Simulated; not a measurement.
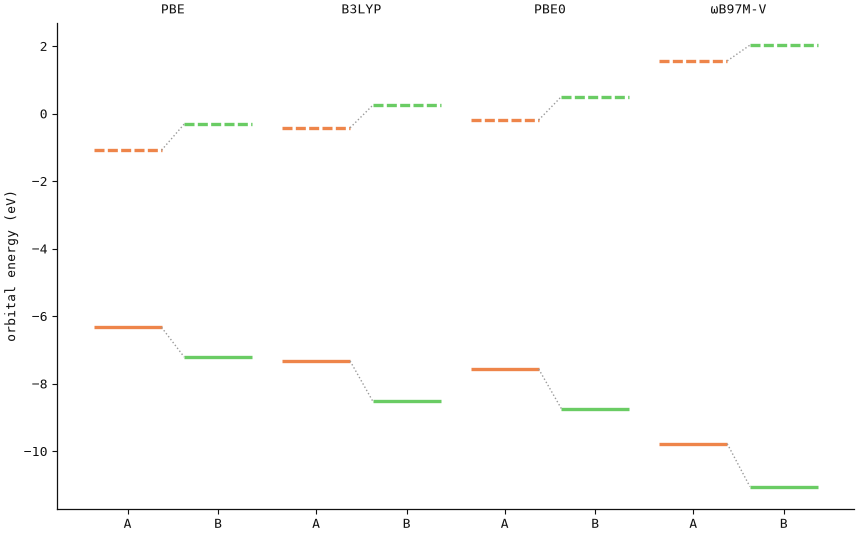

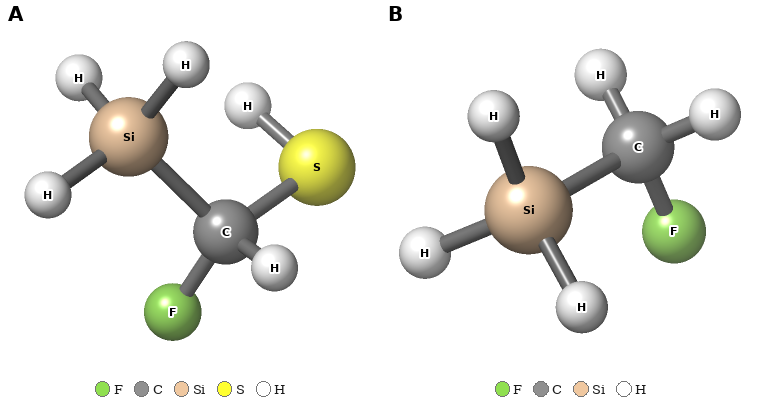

One change: A, CH₅FSSi (SMILES F[C@H]([SiH3])S), becomes B, CH₅FSi (SMILES FC[SiH3]). SH on C is replaced by H. HOMO (solid) and LUMO (dashed) computed in def2-TZVPP at PBE0-D4/def2-TZVP geometries, both minima by their frequencies, gas phase. Empty levels above zero depend strongly on the basis.

Q: What does the change do to HOMO and LUMO?

A: PBE: the HOMO falls by 0.88 eV, the LUMO rises by 0.77 eV, and the separation goes from 5.25 to 6.90 eV. B3LYP: the HOMO falls by 1.19 eV, the LUMO rises by 0.67 eV, and the separation goes from 6.91 to 8.76 eV. PBE0: the HOMO falls by 1.17 eV, the LUMO rises by 0.69 eV, and the separation goes from 7.38 to 9.24 eV. ωB97M-V: the HOMO falls by 1.27 eV, the LUMO rises by 0.47 eV, and the separation goes from 11.34 to 13.08 eV.

Q: Do the functionals agree on the effect?

A: They agree on the direction for both levels; the HOMO shift lies between −1.27 and −0.88 eV and the LUMO shift between 0.47 and 0.77 eV, while the separations themselves differ by up to 6.2 eV between functionals.
